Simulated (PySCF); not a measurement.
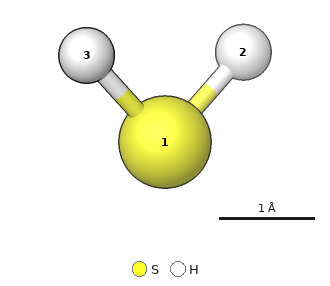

Figure 1. The input geometry (ball-and-stick view, seen at an oblique angle; atoms are numbered from 1 in the order of the input).

Run report: H2S, frequency calculation

System: H2S.
Method: RKS PBE0-D4/def2-TZVP, density fitting (PySCF 2.14.0).

The geometry comes from this level: PBE0-D4/def2-TZVP.

## Input
```python
import json, numpy as np
from pyscf import gto, scf, dft, mp, cc
EV, BOHR = 27.211386245988, 0.529177210903
mol = gto.M(atom="""
S 0.652715 0.955070 0.189465
H 0.981102 0.653476 1.454578
H -0.362545 1.738729 0.582455
""", basis="def2-tzvp", charge=0, spin=0, max_memory=8670, verbose=0)
def mean_field(mol, dm=None):
    mf = dft.RKS(mol, xc="pbe0").density_fit()
    mf.conv_tol = 1e-9; mf.grids.level = 4
    mf.kernel(dm0=dm)
    if not mf.converged: mf = mf.newton().run(mf.mo_coeff, mf.mo_occ)
    assert mf.converged
    return mf
def d4(mol):
    from pyscf.dispersion.dftd4 import DFTD4Dispersion
    real = gto.M(atom=[(mol.atom_pure_symbol(i), mol.atom_coord(i)) for i in range(3)], unit='B', charge=mol.charge, spin=None, basis='def2-svp', verbose=0)
    r = DFTD4Dispersion(real, xc="pbe0", atm=True).get_dispersion(grad=True); return r["energy"], r["gradient"]
def energy_and_gradient(mol, dm=None):
    mf = mean_field(mol, dm); e, g = d4(mol)
    return mf, (mf.e_tot + e) * EV, (mf.nuc_grad_method().kernel()[:3] + g) * EV / BOHR
out = {}
from pyscf.hessian import thermo
mf = mean_field(mol); n = mol.natm; h = mf.Hessian().kernel(); x0 = mol.atom_coords()
for i in range(n):
    for a in range(3):
        g = []
        for s in (1, -1):
            x = x0.copy(); x[i, a] += s * 0.005; g.append(d4(mol.set_geom_(x, unit='B', inplace=False))[1])
        h[i, :, a, :] += (g[0] - g[1]) / 0.01
for i in range(n): h[i, i] -= h[i].sum(0)  # translational sum rule: the analytic Hessian lacks the grid's response
w = thermo.harmonic_analysis(mol, h, imaginary_freq=False)['freq_wavenumber']; r = w[w > 0] * 1.239842e-4; T = [298.15, 498.15, 698.15, 898.15]
print("Vibrations: " + " ".join(f"{a:.2f}" for a in w) + f" cm⁻¹, zero-point energy {r.sum() / 2:.6f} eV")
A = [r.sum() / 2 + 8.617333e-5 * t * np.log(1 - np.exp(-r / 8.617333e-5 / t)).sum() for t in T]
out.update(energy=(mf.e_tot + d4(mol)[0]) * EV, converged=True, hessian=(h.transpose(0, 2, 1, 3).reshape(3 * n, -1) * EV / BOHR**2).round(5).tolist(), temperatures=T, free_energy=A)
out['s2'] = mf.spin_square()[0]; out['nelec'] = mol.nelec
print(f"Total energy {out['energy']:.6f} eV, <S^2> {out['s2']:.4f}")
json.dump(out, open("out.json", "w"), default=float)
```

Run on 4 threads of Intel Xeon, 31 GiB of memory available, shared host.

Command:
```bash
OMP_NUM_THREADS=4 python run.py
```

## What the program printed
```
Vibrations: 1209.19 2723.54 2738.94 cm⁻¹, zero-point energy 0.413591 eV
Total energy -10864.463252 eV, <S^2> 0.0000
```

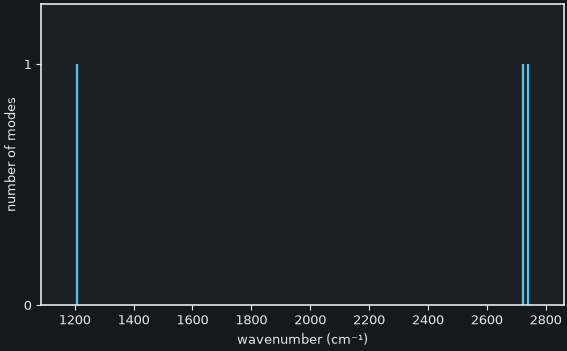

Figure 2. Harmonic vibrational wavenumbers from the force constants; neighbouring modes closer than 7 cm⁻¹ are counted in one stick. 3 modes from 1209 to 2739 cm⁻¹, none imaginary.

## Key numbers

```csv
quantity,value
outcome,converged
total energy,−10864.4633 eV
wall time,4.1 s (CPU time 12 s)
peak memory,0.65 GiB
```
